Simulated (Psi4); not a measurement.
**Single-point calculation of ZnBH3O**

System: ZnBH3O.
Method: PBE0/aug-cc-pVDZ, RKS (Psi4 1.11).

The geometry comes from this level: PBE0-D4/def2-TZVP.

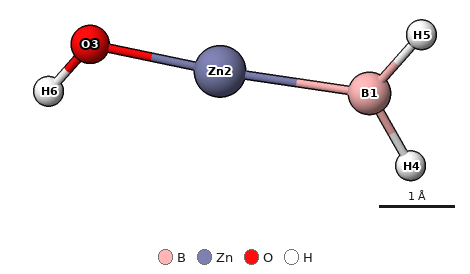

Figure 1. The structure as given in the input (ball-and-stick view, seen at a tilt; atoms are numbered from 1 in the order of the input). Sticks mark near contacts. Bond lengths as drawn: B–H 1.20 Å, B–Zn 2.04 Å, H–O 0.96 Å and O–Zn 1.78 Å.

## Input (calc.py)
```python
import psi4

psi4.set_memory(1600000000)
psi4.set_num_threads(1)
psi4.core.set_output_file('psi4.out', False)

mol = psi4.geometry("""
B     -1.105600     0.409400    -0.906500
Zn     0.421100    -0.026500     0.368400
O      1.765400    -0.289800     1.510000
H     -1.663900    -0.437200    -1.543000
H     -1.498500     1.529200    -1.064800
H      2.081400    -1.185100     1.636000
symmetry c1
""")

psi4.set_options({
    'basis': 'aug-cc-pVDZ',
    'scf_type': 'df',
    'guess': 'sad',
})

result = psi4.energy("pbe0", molecule=mol)
print(f'total energy {result:.8f} hartree = {result * 27.211386:.5f} eV')
for k, v in sorted(psi4.core.scalar_variables().items()):
    print(f'{k:45s} {v:18.10f}')
```

Machine: 1 thread of AMD EPYC (Zen 5), 16 GiB of memory available, shared host.

Command:
```bash
python calc.py
```

## The program's output
```
=> Loading Basis Set <=

    Name: AUG-CC-PVDZ
    Role: ORBITAL
    Keyword: BASIS

         ---------------------------------------------------------
                                   SCF
                              RKS Reference
                        1 Threads,   1525 MiB Core
         ---------------------------------------------------------

  ==> Geometry <==

    Molecular point group: c1
    Full point group: C1

    Geometry (in Angstrom), charge = 0, multiplicity = 1:

       Center              X                  Y                   Z               Mass
    ------------   -----------------  -----------------  -----------------  -----------------
         B           -1.551513659966     0.429793060000    -1.297578270154    11.009305360000
         ZN          -0.024813659966    -0.006106940000    -0.022678270154    63.929142010000
         O            1.319486340034    -0.269406940000     1.118921729846    15.994914619570
         H           -2.109813659966    -0.416806940000    -1.934078270154     1.007825032230
         H           -1.944413659966     1.549593060000    -1.455878270154     1.007825032230
         H            1.635486340034    -1.164706940000     1.244921729846     1.007825032230

  Running in c1 symmetry.

  Rotational constants: A =      6.13414  B =      0.14551  C =      0.14213 [cm^-1]
  Rotational constants: A = 183896.76859  B =   4362.17352  C =   4261.09767 [MHz]
  Nuclear repulsion =  145.275220650262696

  Charge       = 0
  Multiplicity = 1
  Electrons    = 46
  Nalpha       = 23
  Nbeta        = 23

  ==> Algorithm <==

  SCF Algorithm Type is DF.
  DIIS enabled.
  MOM disabled.
  Fractional occupation disabled.
  Guess Type is SAD.
  Energy threshold   = 1.00e-06
  Density threshold  = 1.00e-06
  Integral threshold = 1.00e-12

  ==> Primary Basis <==

  Basis Set: AUG-CC-PVDZ
    Blend: AUG-CC-PVDZ
    Number of shells: 52
    Number of basis functions: 132
    Number of Cartesian functions: 146
    Spherical Harmonics?: true
    Max angular momentum: 3

  ==> DFT Potential <==

   => LibXC <=

    Version 7.1.2

   => Composite Functional: PBE0 <=

    PBE0 Hyb-GGA Exchange-Correlation Functional

    Deriv               =              1
    GGA                 =           TRUE
    Meta                =          FALSE

    Exchange Hybrid     =           TRUE
    MP2 Hybrid          =          FALSE

   => Exchange Functionals <=

    0.7500   Perdew, Burke & Ernzerhof

   => Exact (HF) Exchange <=

    0.2500               HF

   => Correlation Functionals <=

    1.0000   Perdew, Burke & Ernzerhof

   => LibXC Density Thresholds  <==

    XC_HYB_GGA_XC_PBEH:  1.00E-15

   => Molecular Quadrature <=

    Radial Scheme          =       TREUTLER
    Pruning Scheme         =           NONE
    Nuclear Scheme         =       TREUTLER

    Blocking Scheme        =         OCTREE
    BS radius alpha        =              1
    Pruning alpha          =              1
    Radial Points          =             75
    Spherical Points       =            302
    Total Points           =         132259
    Total Blocks           =           1059
    Max Points             =            256
    Max Functions          =            132
    Weights Tolerance      =       1.00E-15

   => Loading Basis Set <=

    Name: (AUG-CC-PVDZ AUX)
    Role: JKFIT
    Keyword: DF_BASIS_SCF

  ==> Integral Setup <==

  DFHelper Memory: AOs need 0.076 GiB; user supplied 0.668 GiB.
  SCF_SUBTYPE=INCORE selected. In-core MEM_DF algorithm will be used.
  Using in-core AOs.

  ==> MemDFJK: Density-Fitted J/K Matrices <==

    J tasked:                   Yes
    K tasked:                   Yes
    wK tasked:                   No
    Memory [MiB]:               684
    Algorithm:                 Core
    Schwarz Cutoff:           1E-12
    Mask sparsity (%):       0.6657
    Fitting Condition:        1E-10

   => Auxiliary Basis Set <=

  Basis Set: (AUG-CC-PVDZ AUX)
    Blend: AUG-CC-PVDZ-JKFIT + DEF2-UNIVERSAL-JKFIT
    Number of shells: 150
    Number of basis functions: 532
    Number of Cartesian functions: 684
    Spherical Harmonics?: true
    Max angular momentum: 6

  Cached 100.0% of DFT collocation blocks in 0.449 [GiB].

  Minimum eigenvalue in the overlap matrix is 1.3851093544E-04.
  Reciprocal condition number of the overlap matrix is 1.7764152551E-05.
    Using symmetric orthogonalization.

  ==> Pre-Iterations <==

  SCF Guess: Superposition of Atomic Densities via on-the-fly atomic UHF (no occupation information).

   -------------------------
    Irrep   Nso     Nmo
   -------------------------
     A        132     132
   -------------------------
    Total     132     132
   -------------------------

  ==> Iterations <==

                           Total Energy        Delta E     RMS |[F,P]|

   @DF-RKS iter SAD: -1877.47356698007275   -1.87747e+03   0.00000e+00
   @DF-RKS iter   1: -1878.36143758326057   -8.87871e-01   3.01573e-02 ADIIS/DIIS
   @DF-RKS iter   2: -1828.34535022010300    5.00161e+01   6.71228e-02 ADIIS/DIIS
   @DF-RKS iter   3: -1880.60194023210533   -5.22566e+01   9.29180e-03 ADIIS/DIIS
   @DF-RKS iter   4: -1880.84088805893930   -2.38948e-01   3.46613e-03 ADIIS/DIIS
   @DF-RKS iter   5: -1880.90543204838264   -6.45440e-02   1.91570e-03 ADIIS/DIIS
   @DF-RKS iter   6: -1880.93023750026123   -2.48055e-02   2.70605e-04 ADIIS/DIIS
   @DF-RKS iter   7: -1880.93078274093295   -5.45241e-04   7.76758e-05 DIIS
   @DF-RKS iter   8: -1880.93082405046607   -4.13095e-05   2.45597e-05 DIIS
   @DF-RKS iter   9: -1880.93082616929837   -2.11883e-06   3.55041e-06 DIIS
   @DF-RKS iter  10: -1880.93082622535462   -5.60563e-08   5.66832e-07 DIIS
  Energy and wave function converged.

  ==> Post-Iterations <==

   Electrons on quadrature grid:
      Ntotal   =   46.0000043526 ; deviation = 4.353e-06

    Orbital Energies [Eh]
    ---------------------

    Doubly Occupied:

       1A   -347.601346     2A    -42.345593     3A    -37.286426
       4A    -37.286110     5A    -37.283193     6A    -19.189052
       7A     -6.817842     8A     -4.891967     9A     -3.267968
      10A     -3.267812    11A     -3.261688    12A     -0.970791
      13A     -0.555576    14A     -0.527556    15A     -0.523555
      16A     -0.523487    17A     -0.522710    18A     -0.507888
      19A     -0.438270    20A     -0.363947    21A     -0.330844
      22A     -0.296677    23A     -0.287952

    Virtual:

      24A     -0.096126    25A     -0.018182    26A     -0.003524
      27A      0.013738    28A      0.019503    29A      0.033606
      30A      0.043377    31A      0.045741    32A      0.048032
      33A      0.050232    34A      0.061808    35A      0.071108
      36A      0.071849    37A      0.094153    38A      0.111605
      39A      0.148863    40A      0.150639    41A      0.161336
      42A      0.166313    43A      0.174666    44A      0.175578
      45A      0.195232    46A      0.202173    47A      0.219500
      48A      0.219555    49A      0.231751    50A      0.241022
      51A      0.253557    52A      0.287451    53A      0.304196
      54A      0.311900    55A      0.350123    56A      0.357615
      57A      0.368611    58A      0.374162    59A      0.382657
      60A      0.418164    61A      0.437577    62A      0.462509
      63A      0.476694    64A      0.489094    65A      0.496772
      66A      0.525339    67A      0.545694    68A      0.572632
      69A      0.578857    70A      0.605444    71A      0.647167
      72A      0.687528    73A      0.755556    74A      0.768214
      75A      0.782335    76A      0.794522    77A      0.864001
      78A      0.876488    79A      0.876984    80A      0.916020
      81A      0.943443    82A      0.984731    83A      1.014451
      84A      1.042336    85A      1.124518    86A      1.151089
      87A      1.184038    88A      1.213281    89A      1.279977
      90A      1.295947    91A      1.351130    92A      1.379994
      93A      1.459731    94A      1.472394    95A      1.544858
      96A      1.654270    97A      1.671585    98A      1.685478
      99A      1.693372   100A      1.758763   101A      1.806258
     102A      1.813457   103A      1.870309   104A      1.978587
     105A      1.984291   106A      2.095894   107A      2.137721
     108A      2.178025   109A      2.278212   110A      2.312429
     111A      2.337827   112A      2.466172   113A      2.592731
     114A      2.735665   115A      3.306498   116A      3.348413
     117A      3.370156   118A      3.401272   119A      3.645602
     120A      3.804695   121A      3.813739   122A      3.892142
     123A      3.940186   124A      4.011557   125A      4.236720
     126A      6.576048   127A      6.579030   128A      6.637528
     129A      6.656481   130A      6.842137   131A      6.947575
     132A      7.119166

    Final Occupation by Irrep:
              A
    DOCC [    23 ]
    NA   [    23 ]
    NB   [    23 ]

  @DF-RKS Final Energy: -1880.93082622535462

   => Energetics <=

    Nuclear Repulsion Energy =            145.2752206502626962
    One-Electron Energy =               -2910.8725187958025344
    Two-Electron Energy =                 948.5327845094082022
    DFT Exchange-Correlation Energy =     -63.8663125892230994
    Empirical Dispersion Energy =           0.0000000000000000
    VV10 Nonlocal Energy =                  0.0000000000000000
    Total Energy =                      -1880.9308262253546218

Computation Completed

Properties will be evaluated at   0.000000,   0.000000,   0.000000 [a0]

Properties computed using the SCF density matrix

 Multipole Moments:

 ------------------------------------------------------------------------------------
     Multipole            Electronic (a.u.)      Nuclear  (a.u.)        Total (a.u.)
 ------------------------------------------------------------------------------------

 L = 1.  Multiply by 2.5417464519 to convert [e a0] to [Debye]
 Dipole X            :          0.2881188           -0.6894257           -0.4013068
 Dipole Y            :          0.0395011           -0.4184217           -0.3789206
 Dipole Z            :          0.2654489           -0.6838927           -0.4184438
 Magnitude           :                                                    0.6926205

 ------------------------------------------------------------------------------------

	total time  =          8 seconds =       0.13 minutes
```

## Standard output
```
total energy -1880.93082623 hartree = -51182.73475 eV
CURRENT ENERGY                                  -1880.9308262254
CURRENT REFERENCE ENERGY                        -1880.9308262254
DD SOLVATION ENERGY                                 0.0000000000
DFT FUNCTIONAL TOTAL ENERGY                     -1880.9308262254
DFT TOTAL ENERGY                                -1880.9308262254
DFT VV10 ENERGY                                     0.0000000000
DFT XC ENERGY                                     -63.8663125892
GRID ELECTRONS ALPHA                               23.0000021763
GRID ELECTRONS BETA                                23.0000021763
GRID ELECTRONS TOTAL                               46.0000043526
NUCLEAR REPULSION ENERGY                          145.2752206503
ONE-ELECTRON ENERGY                             -2910.8725187958
PCM POLARIZATION ENERGY                             0.0000000000
PE ENERGY                                           0.0000000000
SCF ITERATION ENERGY                            -1880.9308262254
SCF ITERATIONS                                     10.0000000000
SCF TOTAL ENERGY                                -1880.9308262254
TWO-ELECTRON ENERGY                               948.5327845094
XC GRID RADIAL POINTS                              75.0000000000
XC GRID SPHERICAL POINTS                          302.0000000000
XC GRID TOTAL POINTS                           132259.0000000000
```

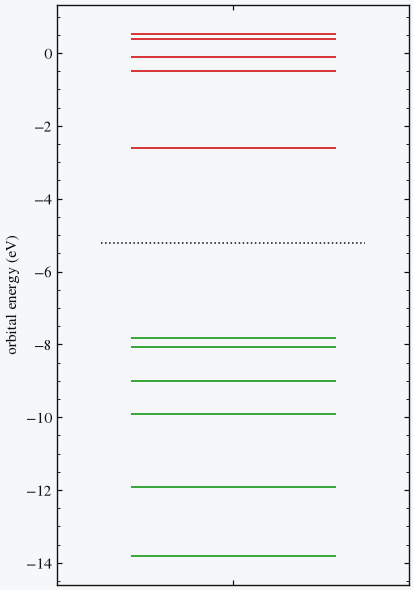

Figure 2. Orbital energies near the frontier; the dotted line parts filled from empty levels, and levels within 0.02 eV of each other stand side by side. Highest filled −7.84 eV, lowest empty −2.62 eV, 5.22 eV apart.

## Key numbers

```csv
quantity,value
outcome,converged
total energy,−1880.930826 hartree
basis functions,132
HOMO,−7.84 eV
LUMO,−2.62 eV
dipole moment,1.76 D
wall time,8.7 s
peak memory,1.2 GiB
```
